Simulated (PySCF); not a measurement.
# NaI (Sodium Iodide): revPBE/def2-TZVP (core potential)

Aim: the vertical ionisation energy of NaI (Sodium Iodide) at revPBE/def2-TZVP (core potential), from 2 runs. The job is set up through a Python script.

Program for the calculation: PySCF 2.14.0.

4 further runs of the same task are left out: 4 set aside as unsound or not needed.

## Step 1: Starting point

NaI: 2 atoms, total charge 0, spin state singlet. As SMILES, `[Na][I]`. The shape is that of a PBE0-D4/def2-TZVP optimisation.

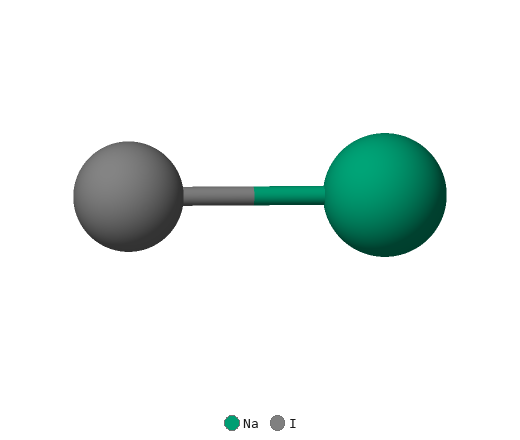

The structure, seen from a chosen angle (sodium teal, iodine grey).

## Step 2: A single-point energy at revPBE/def2-TZVP (core potential)

Contents of calc.py:

```python
from pyscf import gto, dft

mol = gto.Mole()
mol.atom = 'Na -0.000000 0.000000 0.044310; I 0.000000 -0.000000 2.758810'
mol.basis = 'def2-tzvp'
mol.ecp = {'I': 'def2-svp'}
mol.max_memory = 1860
mol.verbose = 3
mol.build()

mf = dft.RKS(mol)
mf.xc = 'revpbe'
mf.grids.level = 5
mf.conv_tol = 1e-10
mf.kernel()
if not mf.converged:
    mf = mf.newton().run(mf.mo_coeff, mf.mo_occ)

energy = mf.e_tot
print('Final energy', energy)
```

The run is started by

```console
$ OMP_NUM_THREADS=1 python calc.py
```

The log of the run:

```text
converged SCF energy = -460.073195410486
Final energy -460.0731954104859
```

Run time: 6.6 s. Hardware: 1 thread of Arm Neoverse V1, shared host; peak memory 0.38 GiB.

## Step 3: The doublet cation, same level

Contents of input.py:

```python
from pyscf import gto, dft

system = gto.Mole()
system.atom = 'Na -0.000000 0.000000 0.044310; I 0.000000 -0.000000 2.758810'
system.max_memory = 1860
system.ecp = {'I': 'def2-svp'}
system.basis = 'def2-tzvp'
system.verbose = 3
system.charge = 1
system.spin = 1
system.build()

ks = dft.UKS(system)
ks.xc = 'revpbe'
ks.conv_tol = 1e-10
ks.grids.level = 5
ks.kernel()
if not ks.converged:
    ks = ks.newton().run(ks.mo_coeff, ks.mo_occ)

energy = ks.e_tot
print('E = %.10f Eh' % energy)
```

The run is started by

```console
$ OMP_NUM_THREADS=1 python input.py
```

The log of the run:

```text
WARN: HOMO -1.07475614459175 >= LUMO -1.07475614459176

converged SCF energy = -459.774379690021  <S^2> = 0.75275441  2S+1 = 2.0027525
E = -459.7743796900 Eh
```

Wall time 10 s (1 thread of Arm Neoverse V1, shared host); peak memory 0.39 GiB.

## Step 4: What came out

Level: revPBE/def2-TZVP (core potential).

```
                                          quantity          value
                         singlet NaI: total energy  -460.07320 Eh
                        singlet NaI: dipole moment         8.54 D
                          singlet NaI: HOMO energy       -4.85 eV
                          singlet NaI: LUMO energy       -2.42 eV
                        singlet NaI: HOMO–LUMO gap        2.43 eV
                      doublet cation: total energy  -459.77438 Eh
doublet cation: HOMO energy (highest over α and β)      -11.70 eV
 doublet cation: LUMO energy (lowest over α and β)      -11.48 eV
                              doublet cation: ⟨S²⟩          0.753
vertical ionisation energy (to the doublet cation)       8.131 eV
```

Removing an electron at fixed nuclei costs 8.13 eV (785 kJ/mol). −ε(HOMO) before ionisation, 4.85 eV, is 3.28 eV below this ionisation energy.
